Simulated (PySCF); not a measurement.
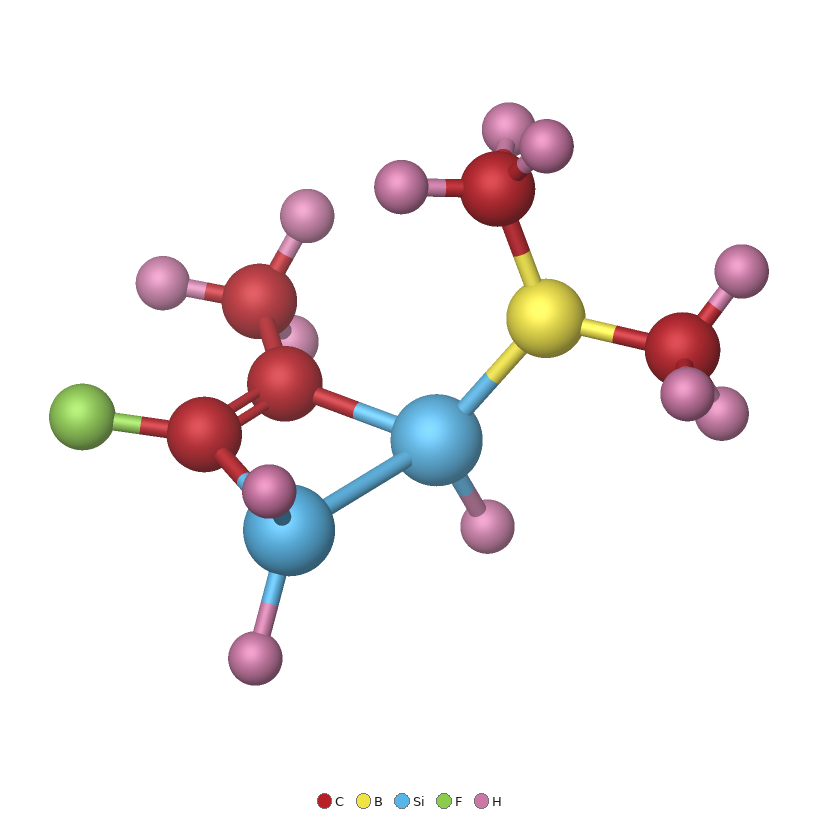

The geometry was computed by an optimisation with GFN2-xTB. No frequency run is at hand to confirm it as a minimum. Method: PBE0/pcSseg-1, gas phase (PySCF 2.14.0).

Q: Estimate the LUMO energy (Kohn–Sham orbital).

A: −1.90 eV.

Q: Give the dipole moment at this level.

A: 2.68 D.

Q: What is the HOMO energy (Kohn–Sham orbital)?

A: −7.12 eV.

The geometry is semi-empirical. Around B, Si such bond lengths and angles can be off by a tenth of an ångström or more and by several degrees, and values that hang on the shape move with them.

The PBE0/pcSseg-1 NMR shielding run behind this (21 atoms in its input) needed 92 s on one thread of Arm Neoverse N1, with a peak memory of 1.1 GiB. The host was shared with other jobs.
